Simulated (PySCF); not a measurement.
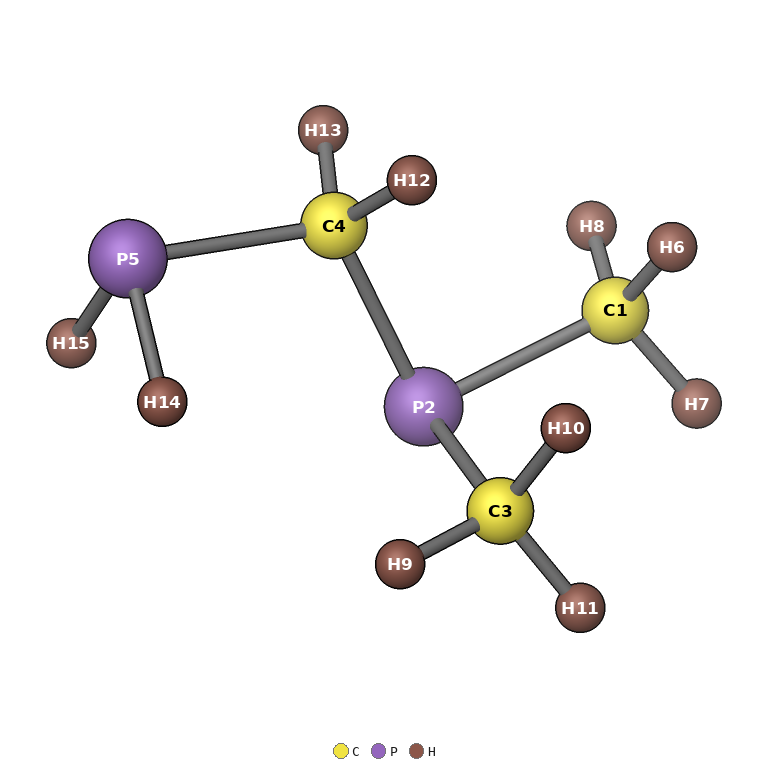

Computed geometry: GFN2-xTB optimisation. No frequency run is at hand to confirm it as a minimum. Level of theory: delta-SCF UKS SCAN, pcX-2 on the ionised atom, pcseg-1 elsewhere, spin-free X2C (PySCF 2.14.0).

Give the core-electron binding energies (to vacuum; p and d levels without spin–orbit splitting) of C1 1s, P2 1s, P2 2p, C4 1s, P5 1s, P5 2p.

```
atom  level  binding energy (eV)
  C1     1s                290.3
  P2     1s               2149.6
  P2     2p                136.3
  C4     1s                290.3
  P5     1s               2149.8
  P5     2p                136.6
```

The geometry is semi-empirical. Around P such bond lengths and angles can be off by a tenth of an ångström or more and by several degrees, and values that hang on the shape move with them.

Cost: the PySCF run behind this (15 atoms in its input) took 3.1 min of wall time on one thread (processor not recorded).
